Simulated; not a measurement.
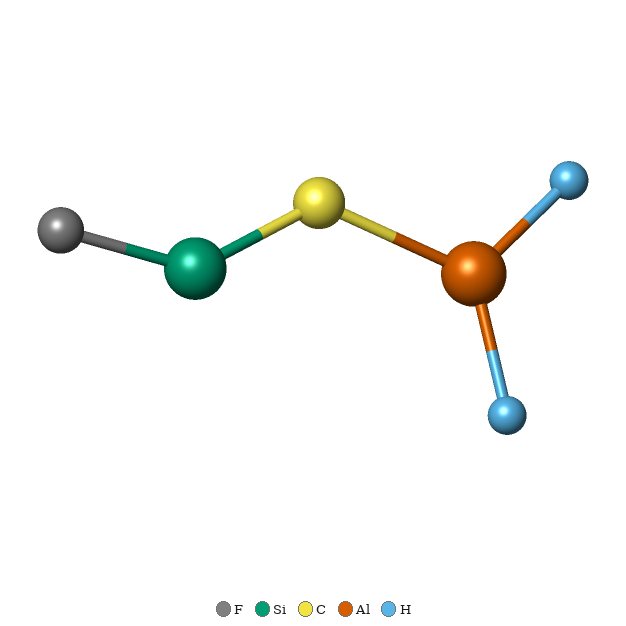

The picture shows a molecular structure as a ball-and-stick model.

The geometry was computed by an optimisation with PBE0-D4/def2-TZVP. No frequency run is at hand to confirm it as a minimum.

Which formula does it have?

Answer. CH2AlFSi, 6 atoms: 1 carbon, 2 hydrogen, 1 aluminium, 1 fluorine and 1 silicon.

Give a SMILES string for it.

Answer. F[Si]#[C][AlH2]

Count the bonded pairs by element.

Answer. 2 Al–H, 1 F–Si, 1 C–Si, 1 C–Al.

The parts below concern this one geometry. Atoms keep their numbers from picture to picture.

### Shape

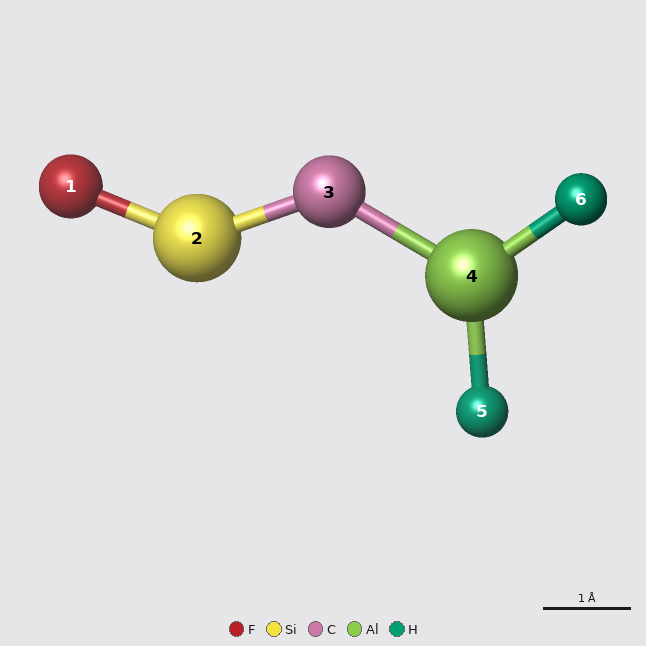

Atoms carry their numbers in the input. No frequency run is at hand to confirm it as a minimum.

What is the geometry at Al4?

Answer. Al4 has 3 neighbours (C3 at 1.91, H5 at 1.58, H6 at 1.59 Å); the arrangement is trigonal planar.

Describe the coordination of atom 3.

Answer. C3 has 2 neighbours (Si2 at 1.67, Al4 at 1.91 Å); the arrangement is bent.

Describe the coordination of atom 2.

Answer. Si2 has 2 neighbours (F1 at 1.59, C3 at 1.67 Å); the arrangement is bent.

What is the dihedral angle F1–Si2–C3–Al4?

Answer. 179° in size, that is anti.

### Electronic properties

No frequency run is at hand to confirm it as a minimum. Method: RKS PBE0-D4/def2-TZVPP.

Computed properties:

- HOMO energy (Kohn–Sham orbital): −7.30 eV
- LUMO energy (Kohn–Sham orbital): −3.77 eV
- HOMO–LUMO gap: 3.53 eV

### Dipole moment

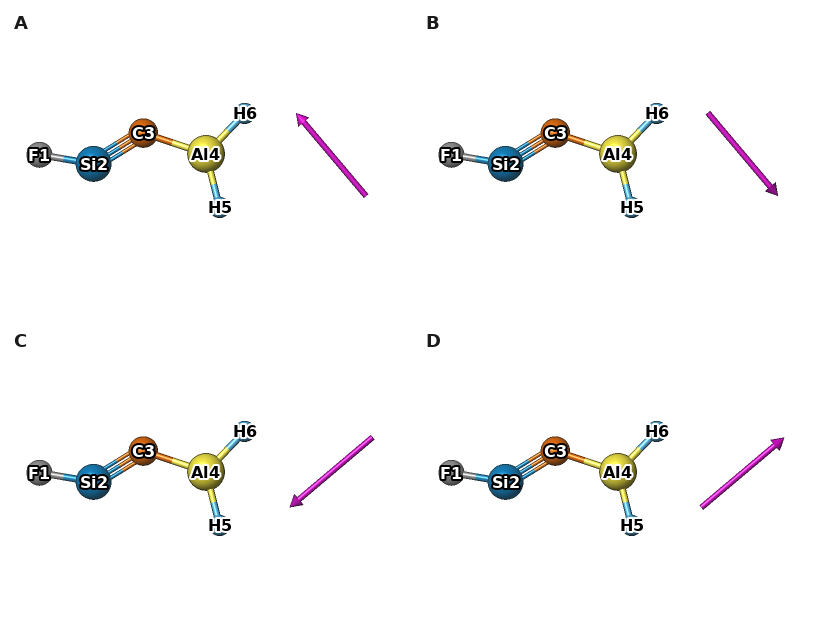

The same molecule four times, each with an arrow. No frequency run is at hand to confirm it as a minimum. Level of theory: RKS PBE0-D4/def2-TZVP.

Which arrow points along the dipole moment, from the negative to the positive end?

Answer. C. The dipole moment is 1.50 D; it points from the side of H6 to the side of F1 (the outermost atoms at the two ends).

### Charges

The questions are on Mulliken charges. No frequency run is at hand to confirm it as a minimum. Level of theory: RKS PBE0-D4/def2-TZVP.

List the Mulliken charges.

```
atom  value (e)
  F1      −0.24
 Si2       0.39
  C3      −0.28
 Al4       0.33
  H5      −0.09
  H6      −0.10
```

Mulliken values depend strongly on the basis set and can even reverse the polarity of a bond.

Wall times with 6 atoms in the input: PBE0-D4/def2-TZVPP, 2.6 s; PBE0-D4/def2-TZVP relaxation, 49 s. They ran on 2 threads of Arm Neoverse V1. Launch command: `dft run in.yaml --threads 2 --pin off --events-out ev --progress --plain --max-ram 4352MiB`. The times give a sense of scale, and aren't a controlled comparison. The hosts were shared, so the times are rough. The program was a development build.
